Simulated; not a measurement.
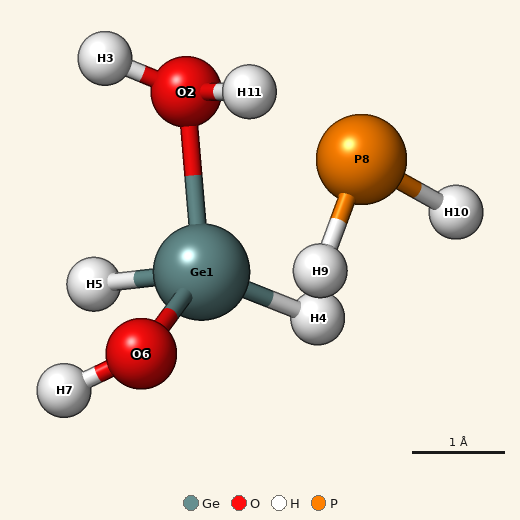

Figure 1. The structure as given in the input (ball-and-stick view, seen at a tilt; atoms are numbered from 1 in the order of the input). Sticks mark near contacts. Bond lengths as drawn: Ge–H 1.53 to 1.55 Å, Ge–O 1.78 to 1.97 Å, H–O 0.97 to 1.13 Å and H–P 1.42 Å.

**Run report: GePH₇O₂, molecular dynamics (part 1 of 3)**

GePH₇O₂, computed with RKS r2SCANh-D4/def2-SVP.

It belongs to a series of runs on one base structure; here: dynamics from the highest image of the converged band. Figures and captions count atoms from 1; the log counts them from 0 in places.

### Log
```
Engine: dft, aarch64-unknown-linux-gnu
Functional definition: r2SCANh
  parameter a = 0.1
  parameter k0 = 0.174
  parameter k1 = 0.065
  parameter a1 = 4.9479
  exchange = (1 - a)*r2scan_x(k0 = k0, k1 = k1, a1 = a1) + a*exact_x
  correlation = r2scan_c
1180 factors; integrals over basis functions are off by at most 3.3e-4 eV
mean field evaluation 1: about -69990.4324 eV, gradient 6.3e1 eV
mean field evaluation 2: about -69973.0991 eV, gradient 1.1e2 eV
mean field evaluation 4: about -69997.0905 eV, gradient 6.4e0 eV
mean field evaluation 8: about -69997.1803 eV, gradient 5.0e-1 eV
mean field evaluation 16: about -69997.1810 eV, gradient 2.5e-5 eV
mean field -69997.18102201 eV, -2572.3489567655 hartree, gradient 2.4e-6 eV, S^2 0.000000; 0 other end points of the search recorded, 0 dependent functions left out
the calculation of the forces begins
reference -69997.18103140 eV, -2572.3489571107 hartree; 35, 35 occupied and 78, 78 virtual orbitals, 1180 factors
md step     0: t =     0.00 fs  T =   300.0 K  F+E_penalty+E_count = -69997.24134077 eV  E_kin = 0.349002 eV  conserved = -69996.89233878 eV  (28 SCF iters)
these checks for a lower state are left out or cut short: starts, cluster_reference, orbital_swaps, neighbouring_geometries, increment
1180 factors; integrals over basis functions are off by at most 3.2e-4 eV
mean field -69997.17295170 eV, -2572.3486601872 hartree, gradient 4.6e-5 eV, S^2 0.000000; 0 other end points of the search recorded, 0 dependent functions left out
the calculation of the forces begins
reference -69997.17296108 eV, -2572.3486605319 hartree; 35, 35 occupied and 78, 78 virtual orbitals, 1180 factors
md step     1: t =     0.50 fs  T =   293.2 K  F+E_penalty+E_count = -69997.23330874 eV  E_kin = 0.341067 eV  conserved = -69996.89224216 eV  (28 SCF iters)
[... from here on the SCF iterations and repeated set-up lines of each step are left out, up to the last step ...]
md step     2: t =     1.00 fs  T =   274.2 K  F+E_penalty+E_count = -69997.21094048 eV  E_kin = 0.319014 eV  conserved = -69996.89192646 eV  (27 SCF iters)
md step     3: t =     1.50 fs  T =   247.4 K  F+E_penalty+E_count = -69997.17926728 eV  E_kin = 0.287772 eV  conserved = -69996.89149502 eV  (27 SCF iters)
md step     4: t =     2.00 fs  T =   218.3 K  F+E_penalty+E_count = -69997.14509306 eV  E_kin = 0.253997 eV  conserved = -69996.89109628 eV  (26 SCF iters)
md step     5: t =     2.50 fs  T =   192.4 K  F+E_penalty+E_count = -69997.11471657 eV  E_kin = 0.223871 eV  conserved = -69996.89084515 eV  (26 SCF iters)
md step     6: t =     3.00 fs  T =   173.1 K  F+E_penalty+E_count = -69997.09216145 eV  E_kin = 0.201394 eV  conserved = -69996.89076711 eV  (27 SCF iters)
md step     7: t =     3.50 fs  T =   161.6 K  F+E_penalty+E_count = -69997.07875308 eV  E_kin = 0.187945 eV  conserved = -69996.89080856 eV  (27 SCF iters)
md step     8: t =     4.00 fs  T =   157.3 K  F+E_penalty+E_count = -69997.07390088 eV  E_kin = 0.183005 eV  conserved = -69996.89089597 eV  (27 SCF iters)
md step     9: t =     4.50 fs  T =   159.2 K  F+E_penalty+E_count = -69997.07622101 eV  E_kin = 0.185236 eV  conserved = -69996.89098520 eV  (27 SCF iters)
md step    10: t =     5.00 fs  T =   166.1 K  F+E_penalty+E_count = -69997.08424772 eV  E_kin = 0.193178 eV  conserved = -69996.89106988 eV  (28 SCF iters)
md step    11: t =     5.50 fs  T =   176.6 K  F+E_penalty+E_count = -69997.09656627 eV  E_kin = 0.205403 eV  conserved = -69996.89116355 eV  (28 SCF iters)
md step    12: t =     6.00 fs  T =   189.4 K  F+E_penalty+E_count = -69997.11161700 eV  E_kin = 0.220338 eV  conserved = -69996.89127901 eV  (28 SCF iters)
md step    13: t =     6.50 fs  T =   202.9 K  F+E_penalty+E_count = -69997.12748692 eV  E_kin = 0.236069 eV  conserved = -69996.89141798 eV  (28 SCF iters)
md step    14: t =     7.00 fs  T =   215.2 K  F+E_penalty+E_count = -69997.14188589 eV  E_kin = 0.250321 eV  conserved = -69996.89156462 eV  (28 SCF iters)
md step    15: t =     7.50 fs  T =   224.1 K  F+E_penalty+E_count = -69997.15241016 eV  E_kin = 0.260726 eV  conserved = -69996.89168420 eV  (27 SCF iters)
md step    16: t =     8.00 fs  T =   228.1 K  F+E_penalty+E_count = -69997.15711984 eV  E_kin = 0.265395 eV  conserved = -69996.89172506 eV  (26 SCF iters)
md step    17: t =     8.50 fs  T =   226.7 K  F+E_penalty+E_count = -69997.15537604 eV  E_kin = 0.263745 eV  conserved = -69996.89163072 eV  (27 SCF iters)
md step    18: t =     9.00 fs  T =   221.2 K  F+E_penalty+E_count = -69997.14872656 eV  E_kin = 0.257358 eV  conserved = -69996.89136853 eV  (27 SCF iters)
md step    19: t =     9.50 fs  T =   215.3 K  F+E_penalty+E_count = -69997.14139835 eV  E_kin = 0.250436 eV  conserved = -69996.89096219 eV  (27 SCF iters)
md step    20: t =    10.00 fs  T =   214.3 K  F+E_penalty+E_count = -69997.13984970 eV  E_kin = 0.249326 eV  conserved = -69996.89052333 eV  (28 SCF iters)
md step    21: t =    10.50 fs  T =   224.2 K  F+E_penalty+E_count = -69997.15102970 eV  E_kin = 0.260805 eV  conserved = -69996.89022424 eV  (27 SCF iters)
md step    22: t =    11.00 fs  T =   248.9 K  F+E_penalty+E_count = -69997.17974476 eV  E_kin = 0.289522 eV  conserved = -69996.89022280 eV  (27 SCF iters)
md step    23: t =    11.50 fs  T =   288.6 K  F+E_penalty+E_count = -69997.22631221 eV  E_kin = 0.335741 eV  conserved = -69996.89057088 eV  (27 SCF iters)
md step    24: t =    12.00 fs  T =   339.2 K  F+E_penalty+E_count = -69997.28582956 eV  E_kin = 0.394642 eV  conserved = -69996.89118803 eV  (27 SCF iters)
md step    25: t =    12.50 fs  T =   393.3 K  F+E_penalty+E_count = -69997.34943281 eV  E_kin = 0.457511 eV  conserved = -69996.89192152 eV  (26 SCF iters)
md step    26: t =    13.00 fs  T =   441.9 K  F+E_penalty+E_count = -69997.40670145 eV  E_kin = 0.514084 eV  conserved = -69996.89261762 eV  (27 SCF iters)
md step    27: t =    13.50 fs  T =   477.0 K  F+E_penalty+E_count = -69997.44811313 eV  E_kin = 0.554966 eV  conserved = -69996.89314692 eV  (26 SCF iters)
md step    28: t =    14.00 fs  T =   493.2 K  F+E_penalty+E_count = -69997.46712838 eV  E_kin = 0.573752 eV  conserved = -69996.89337613 eV  (26 SCF iters)
md step    29: t =    14.50 fs  T =   489.1 K  F+E_penalty+E_count = -69997.46219848 eV  E_kin = 0.569043 eV  conserved = -69996.89315573 eV  (26 SCF iters)
md step    30: t =    15.00 fs  T =   469.6 K  F+E_penalty+E_count = -69997.43875459 eV  E_kin = 0.546341 eV  conserved = -69996.89241395 eV  (26 SCF iters)
md step    31: t =    15.50 fs  T =   445.8 K  F+E_penalty+E_count = -69997.40989120 eV  E_kin = 0.518595 eV  conserved = -69996.89129634 eV  (26 SCF iters)
md step    32: t =    16.00 fs  T =   432.8 K  F+E_penalty+E_count = -69997.39373742 eV  E_kin = 0.503492 eV  conserved = -69996.89024535 eV  (26 SCF iters)
md step    33: t =    16.50 fs  T =   444.3 K  F+E_penalty+E_count = -69997.40666528 eV  E_kin = 0.516847 eV  conserved = -69996.88981791 eV  (27 SCF iters)
md step    34: t =    17.00 fs  T =   485.6 K  F+E_penalty+E_count = -69997.45520830 eV  E_kin = 0.564941 eV  conserved = -69996.89026726 eV  (28 SCF iters)
md step    35: t =    17.50 fs  T =   551.1 K  F+E_penalty+E_count = -69997.53248369 eV  E_kin = 0.641165 eV  conserved = -69996.89131839 eV  (27 SCF iters)
md step    36: t =    18.00 fs  T =   627.3 K  F+E_penalty+E_count = -69997.62220520 eV  E_kin = 0.729814 eV  conserved = -69996.89239152 eV  (27 SCF iters, 3 dispersion substeps)
md step    37: t =    18.50 fs  T =   699.8 K  F+E_penalty+E_count = -69997.70717128 eV  E_kin = 0.814130 eV  conserved = -69996.89304108 eV  (25 SCF iters, 3 dispersion substeps)
md step    38: t =    19.00 fs  T =   758.8 K  F+E_penalty+E_count = -69997.77599885 eV  E_kin = 0.882796 eV  conserved = -69996.89320269 eV  (26 SCF iters, 3 dispersion substeps)
md step    39: t =    19.50 fs  T =   800.7 K  F+E_penalty+E_count = -69997.82450763 eV  E_kin = 0.931429 eV  conserved = -69996.89307865 eV  (25 SCF iters, 3 dispersion substeps)
md step    40: t =    20.00 fs  T =   825.4 K  F+E_penalty+E_count = -69997.85311778 eV  E_kin = 0.960229 eV  conserved = -69996.89288865 eV  (25 SCF iters, 3 dispersion substeps)
md step    41: t =    20.50 fs  T =   834.7 K  F+E_penalty+E_count = -69997.86377963 eV  E_kin = 0.971062 eV  conserved = -69996.89271733 eV  (25 SCF iters, 3 dispersion substeps)
md step    42: t =    21.00 fs  T =   830.5 K  F+E_penalty+E_count = -69997.85870286 eV  E_kin = 0.966185 eV  conserved = -69996.89251765 eV  (26 SCF iters, 3 dispersion substeps)
md step    43: t =    21.50 fs  T =   815.5 K  F+E_penalty+E_count = -69997.84089690 eV  E_kin = 0.948678 eV  conserved = -69996.89221882 eV  (25 SCF iters, 3 dispersion substeps)
md step    44: t =    22.00 fs  T =   793.7 K  F+E_penalty+E_count = -69997.81509715 eV  E_kin = 0.923295 eV  conserved = -69996.89180251 eV  (25 SCF iters, 3 dispersion substeps)
md step    45: t =    22.50 fs  T =   770.7 K  F+E_penalty+E_count = -69997.78794654 eV  E_kin = 0.896628 eV  conserved = -69996.89131866 eV  (26 SCF iters, 3 dispersion substeps)
md step    46: t =    23.00 fs  T =   753.2 K  F+E_penalty+E_count = -69997.76713777 eV  E_kin = 0.876270 eV  conserved = -69996.89086731 eV  (26 SCF iters, 3 dispersion substeps)
md step    47: t =    23.50 fs  T =   747.2 K  F+E_penalty+E_count = -69997.75981768 eV  E_kin = 0.869257 eV  conserved = -69996.89056043 eV  (26 SCF iters, 3 dispersion substeps)
md step    48: t =    24.00 fs  T =   756.7 K  F+E_penalty+E_count = -69997.77082919 eV  E_kin = 0.880343 eV  conserved = -69996.89048664 eV  (26 SCF iters, 3 dispersion substeps)
md step    49: t =    24.50 fs  T =   782.8 K  F+E_penalty+E_count = -69997.80133381 eV  E_kin = 0.910646 eV  conserved = -69996.89068825 eV  (27 SCF iters, 3 dispersion substeps)
md step    50: t =    25.00 fs  T =   822.7 K  F+E_penalty+E_count = -69997.84819240 eV  E_kin = 0.957043 eV  conserved = -69996.89114932 eV  (26 SCF iters, 3 dispersion substeps)
md step    51: t =    25.50 fs  T =   870.4 K  F+E_penalty+E_count = -69997.90430396 eV  E_kin = 1.012516 eV  conserved = -69996.89178805 eV  (25 SCF iters, 3 dispersion substeps)
md step    52: t =    26.00 fs  T =   917.5 K  F+E_penalty+E_count = -69997.95989555 eV  E_kin = 1.067400 eV  conserved = -69996.89249554 eV  (25 SCF iters, 3 dispersion substeps)
md step    53: t =    26.50 fs  T =   955.2 K  F+E_penalty+E_count = -69998.00437396 eV  E_kin = 1.111240 eV  conserved = -69996.89313364 eV  (24 SCF iters, 3 dispersion substeps)
md step    54: t =    27.00 fs  T =   975.6 K  F+E_penalty+E_count = -69998.02851705 eV  E_kin = 1.134945 eV  conserved = -69996.89357166 eV  (25 SCF iters, 3 dispersion substeps)
md step    55: t =    27.50 fs  T =   973.9 K  F+E_penalty+E_count = -69998.02660406 eV  E_kin = 1.132920 eV  conserved = -69996.89368365 eV  (25 SCF iters, 3 dispersion substeps)
md step    56: t =    28.00 fs  T =   949.8 K  F+E_penalty+E_count = -69997.99832737 eV  E_kin = 1.104973 eV  conserved = -69996.89335446 eV  (25 SCF iters, 3 dispersion substeps)
md step    57: t =    28.50 fs  T =   909.3 K  F+E_penalty+E_count = -69997.95038641 eV  E_kin = 1.057859 eV  conserved = -69996.89252789 eV  (25 SCF iters, 3 dispersion substeps)
md step    58: t =    29.00 fs  T =   864.5 K  F+E_penalty+E_count = -69997.89700132 eV  E_kin = 1.005687 eV  conserved = -69996.89131467 eV  (25 SCF iters, 3 dispersion substeps)
md step    59: t =    29.50 fs  T =   831.7 K  F+E_penalty+E_count = -69997.85769997 eV  E_kin = 0.967567 eV  conserved = -69996.89013313 eV  (25 SCF iters, 3 dispersion substeps)
md step    60: t =    30.00 fs  T =   826.3 K  F+E_penalty+E_count = -69997.85086179 eV  E_kin = 0.961288 eV  conserved = -69996.88957334 eV  (25 SCF iters, 3 dispersion substeps)
md step    61: t =    30.50 fs  T =   855.3 K  F+E_penalty+E_count = -69997.88504874 eV  E_kin = 0.995056 eV  conserved = -69996.88999241 eV  (25 SCF iters, 3 dispersion substeps)
md step    62: t =    31.00 fs  T =   913.5 K  F+E_penalty+E_count = -69997.95391656 eV  E_kin = 1.062725 eV  conserved = -69996.89119197 eV  (26 SCF iters, 3 dispersion substeps)
md step    63: t =    31.50 fs  T =   985.6 K  F+E_penalty+E_count = -69998.03911213 eV  E_kin = 1.146547 eV  conserved = -69996.89256550 eV  (26 SCF iters, 3 dispersion substeps)
md step    64: t =    32.00 fs  T =  1053.5 K  F+E_penalty+E_count = -69998.11909671 eV  E_kin = 1.225546 eV  conserved = -69996.89355032 eV  (25 SCF iters, 3 dispersion substeps)
md step    65: t =    32.50 fs  T =  1103.4 K  F+E_penalty+E_count = -69998.17757675 eV  E_kin = 1.283645 eV  conserved = -69996.89393139 eV  (25 SCF iters, 3 dispersion substeps)
md step    66: t =    33.00 fs  T =  1128.9 K  F+E_penalty+E_count = -69998.20710829 eV  E_kin = 1.313304 eV  conserved = -69996.89380446 eV  (25 SCF iters, 3 dispersion substeps)
md step    67: t =    33.50 fs  T =  1130.1 K  F+E_penalty+E_count = -69998.20812080 eV  E_kin = 1.314746 eV  conserved = -69996.89337448 eV  (25 SCF iters, 3 dispersion substeps)
md step    68: t =    34.00 fs  T =  1111.7 K  F+E_penalty+E_count = -69998.18605022 eV  E_kin = 1.293234 eV  conserved = -69996.89281602 eV  (25 SCF iters, 3 dispersion substeps)
md step    69: t =    34.50 fs  T =  1080.1 K  F+E_penalty+E_count = -69998.14875116 eV  E_kin = 1.256532 eV  conserved = -69996.89221964 eV  (25 SCF iters, 3 dispersion substeps)
md step    70: t =    35.00 fs  T =  1043.1 K  F+E_penalty+E_count = -69998.10504462 eV  E_kin = 1.213429 eV  conserved = -69996.89161526 eV  (25 SCF iters, 3 dispersion substeps)
md step    71: t =    35.50 fs  T =  1008.4 K  F+E_penalty+E_count = -69998.06411428 eV  E_kin = 1.173090 eV  conserved = -69996.89102466 eV  (26 SCF iters, 3 dispersion substeps)
md step    72: t =    36.00 fs  T =   983.8 K  F+E_penalty+E_count = -69998.03501300 eV  E_kin = 1.144501 eV  conserved = -69996.89051176 eV  (25 SCF iters, 3 dispersion substeps)
md step    73: t =    36.50 fs  T =   976.0 K  F+E_penalty+E_count = -69998.02556494 eV  E_kin = 1.135375 eV  conserved = -69996.89019040 eV  (25 SCF iters, 3 dispersion substeps)
md step    74: t =    37.00 fs  T =   988.9 K  F+E_penalty+E_count = -69998.04058772 eV  E_kin = 1.150417 eV  conserved = -69996.89017024 eV  (25 SCF iters, 3 dispersion substeps)
md step    75: t =    37.50 fs  T =  1022.7 K  F+E_penalty+E_count = -69998.08025634 eV  E_kin = 1.189784 eV  conserved = -69996.89047190 eV  (25 SCF iters, 3 dispersion substeps)
md step    76: t =    38.00 fs  T =  1073.5 K  F+E_penalty+E_count = -69998.13982013 eV  E_kin = 1.248827 eV  conserved = -69996.89099347 eV  (25 SCF iters, 3 dispersion substeps)
md step    77: t =    38.50 fs  T =  1134.3 K  F+E_penalty+E_count = -69998.21112462 eV  E_kin = 1.319548 eV  conserved = -69996.89157666 eV  (25 SCF iters, 3 dispersion substeps)
md step    78: t =    39.00 fs  T =  1197.4 K  F+E_penalty+E_count = -69998.28503643 eV  E_kin = 1.392941 eV  conserved = -69996.89209495 eV  (25 SCF iters, 3 dispersion substeps)
md step    79: t =    39.50 fs  T =  1255.8 K  F+E_penalty+E_count = -69998.35341459 eV  E_kin = 1.460906 eV  conserved = -69996.89250812 eV  (25 SCF iters, 3 dispersion substeps)
md step    80: t =    40.00 fs  T =  1304.0 K  F+E_penalty+E_count = -69998.40979803 eV  E_kin = 1.516941 eV  conserved = -69996.89285685 eV  (25 SCF iters, 3 dispersion substeps)
md step    81: t =    40.50 fs  T =  1337.3 K  F+E_penalty+E_count = -69998.44895818 eV  E_kin = 1.555772 eV  conserved = -69996.89318623 eV  (25 SCF iters, 3 dispersion substeps)
md step    82: t =    41.00 fs  T =  1352.0 K  F+E_penalty+E_count = -69998.46631944 eV  E_kin = 1.572837 eV  conserved = -69996.89348223 eV  (25 SCF iters, 3 dispersion substeps)
md step    83: t =    41.50 fs  T =  1345.0 K  F+E_penalty+E_count = -69998.45828250 eV  E_kin = 1.564665 eV  conserved = -69996.89361786 eV  (25 SCF iters, 3 dispersion substeps)
md step    84: t =    42.00 fs  T =  1315.8 K  F+E_penalty+E_count = -69998.42408490 eV  E_kin = 1.530689 eV  conserved = -69996.89339616 eV  (27 SCF iters, 3 dispersion substeps)
md step    85: t =    42.50 fs  T =  1268.8 K  F+E_penalty+E_count = -69998.36867212 eV  E_kin = 1.476029 eV  conserved = -69996.89264305 eV  (25 SCF iters, 3 dispersion substeps)
md step    86: t =    43.00 fs  T =  1215.0 K  F+E_penalty+E_count = -69998.30490844 eV  E_kin = 1.413494 eV  conserved = -69996.89141483 eV  (25 SCF iters, 3 dispersion substeps)
md step    87: t =    43.50 fs  T =  1171.0 K  F+E_penalty+E_count = -69998.25238182 eV  E_kin = 1.362275 eV  conserved = -69996.89010700 eV  (25 SCF iters, 3 dispersion substeps)
md step    88: t =    44.00 fs  T =  1153.6 K  F+E_penalty+E_count = -69998.23129943 eV  E_kin = 1.341979 eV  conserved = -69996.88932023 eV  (25 SCF iters, 3 dispersion substeps)
md step    89: t =    44.50 fs  T =  1172.6 K  F+E_penalty+E_count = -69998.25360685 eV  E_kin = 1.364132 eV  conserved = -69996.88947524 eV  (25 SCF iters, 3 dispersion substeps)
md step    90: t =    45.00 fs  T =  1226.1 K  F+E_penalty+E_count = -69998.31683371 eV  E_kin = 1.426328 eV  conserved = -69996.89050605 eV  (25 SCF iters, 3 dispersion substeps)
md step    91: t =    45.50 fs  T =  1300.6 K  F+E_penalty+E_count = -69998.40495196 eV  E_kin = 1.513012 eV  conserved = -69996.89193962 eV  (25 SCF iters, 3 dispersion substeps)
md step    92: t =    46.00 fs  T =  1377.1 K  F+E_penalty+E_count = -69998.49528101 eV  E_kin = 1.602056 eV  conserved = -69996.89322493 eV  (25 SCF iters, 3 dispersion substeps)
md step    93: t =    46.50 fs  T =  1437.9 K  F+E_penalty+E_count = -69998.56682832 eV  E_kin = 1.672821 eV  conserved = -69996.89400737 eV  (25 SCF iters, 3 dispersion substeps)
md step    94: t =    47.00 fs  T =  1471.5 K  F+E_penalty+E_count = -69998.60601328 eV  E_kin = 1.711821 eV  conserved = -69996.89419241 eV  (26 SCF iters, 3 dispersion substeps)
md step    95: t =    47.50 fs  T =  1473.9 K  F+E_penalty+E_count = -69998.60857212 eV  E_kin = 1.714703 eV  conserved = -69996.89386895 eV  (24 SCF iters, 3 dispersion substeps)
```

Timing: the r2SCANh-D4/def2-SVP dynamics run behind this (11 atoms in its input) took 6.9 min on 4 threads of Arm Neoverse V2, with a peak memory of 0.3 GiB. The command was `dft run input.yaml --threads 4 --pin off --max-ram 5120MiB --backend cpu --events-out ev --progress --plain --runs-dir out`. The host was shared, and the program was a development build.
